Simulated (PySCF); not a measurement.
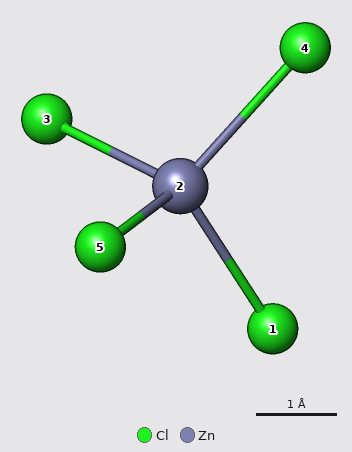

Starting structure of ZnCl4 (charge −2). Style: ball-and-stick. Shown face on.

The start comes from GFN2-xTB. Its atoms were then displaced at random by about 0.01 Å.

Method: PySCF, PBE0-D3(BJ)/def2-SVP geometry optimisation, gas phase.

```xyz
5

Cl    0.3123   -1.8660   -1.4679
Zn   -0.0041   -0.0060   -0.0079
Cl   -0.6421    1.9152   -1.2541
Cl    2.0631    0.4325    1.1317
Cl   -1.6957   -0.5098    1.5603
```

> Predict the outcome.

After 5 geometry steps the energy has fallen by 0.033 eV. The atom that moves furthest after the best rigid fit is Cl1 (0.061 Å). By element the largest moves are Cl 0.061 Å, Zn 0.015 Å. Near-neighbour distances that change, for instance: Zn2–Cl4 2.401 → 2.337 Å, Cl1–Zn2 2.386 → 2.332 Å, Zn2–Cl3 2.377 → 2.341 Å, Zn2–Cl5 2.361 → 2.332 Å. Cost: 48 s on 1 thread of Arm Neoverse N1, with other jobs on the host.

History of the run:

```
step  E − E(0), eV
   0        0.0000
   1       -0.0050
   2       -0.0273
   3       -0.0325
   4       -0.0334
   5       -0.0335
```

The structure at the end:

```xyz
5

Cl    0.3083   -1.8117   -1.4399
Zn    0.0064    0.0043   -0.0082
Cl   -0.6400    1.8758   -1.2573
Cl    2.0141    0.4018    1.1206
Cl   -1.6552   -0.5041    1.5469
```

The end point in the same view:

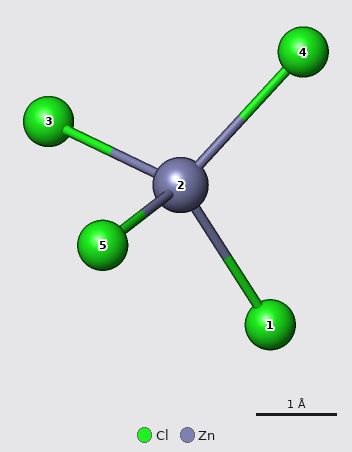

Limits of the set-up: the basis has no diffuse functions, which an anion needs.
